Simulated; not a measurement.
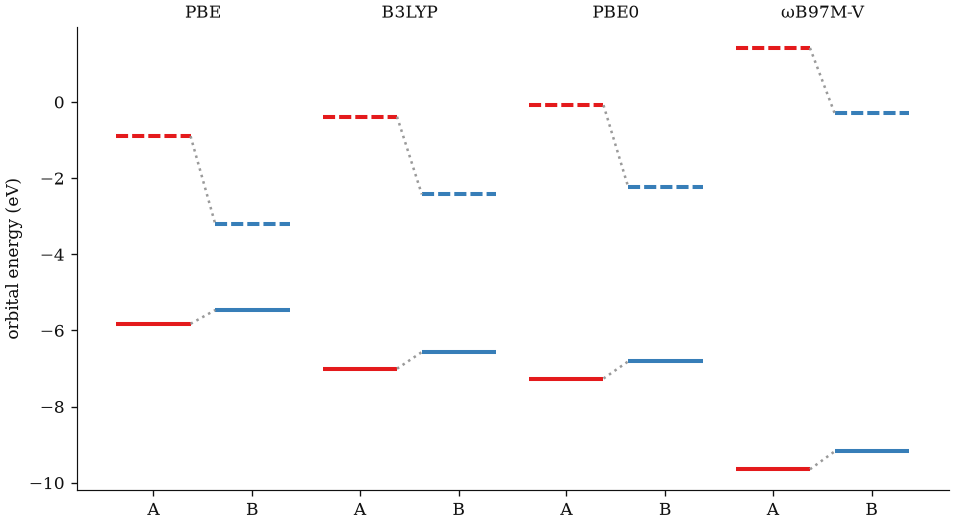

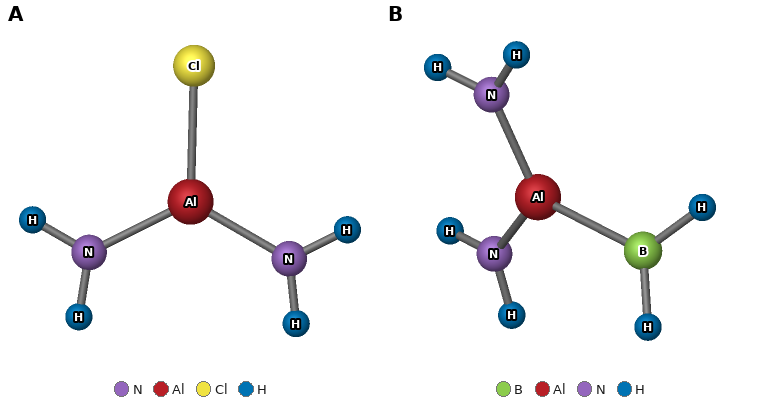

One change: A, AlN₂H₄Cl (SMILES [NH2][Al]([NH2])[Cl]), becomes B, AlBN₂H₆ (SMILES [BH2][Al]([NH2])[NH2]). Cl on Al is replaced by BH₂. HOMO (solid) and LUMO (dashed) computed in def2-TZVPP at PBE0-D4/def2-TZVP geometries, both minima by their frequencies, gas phase. Empty levels above zero depend strongly on the basis.

What does the change do to HOMO and LUMO?

Answer. PBE: the HOMO rises by 0.36 eV, the LUMO falls by 2.31 eV, and the separation goes from 4.93 to 2.25 eV. B3LYP: the HOMO rises by 0.44 eV, the LUMO falls by 2.04 eV, and the separation goes from 6.62 to 4.14 eV. PBE0: the HOMO rises by 0.45 eV, the LUMO falls by 2.16 eV, and the separation goes from 7.18 to 4.57 eV. ωB97M-V: the HOMO rises by 0.47 eV, the LUMO falls by 1.72 eV, and the separation goes from 11.07 to 8.87 eV.

Do the functionals agree on the effect?

Answer. They agree on the direction for both levels; the HOMO shift lies between 0.36 and 0.47 eV and the LUMO shift between −2.31 and −1.72 eV, while the separations themselves differ by up to 6.6 eV between functionals.
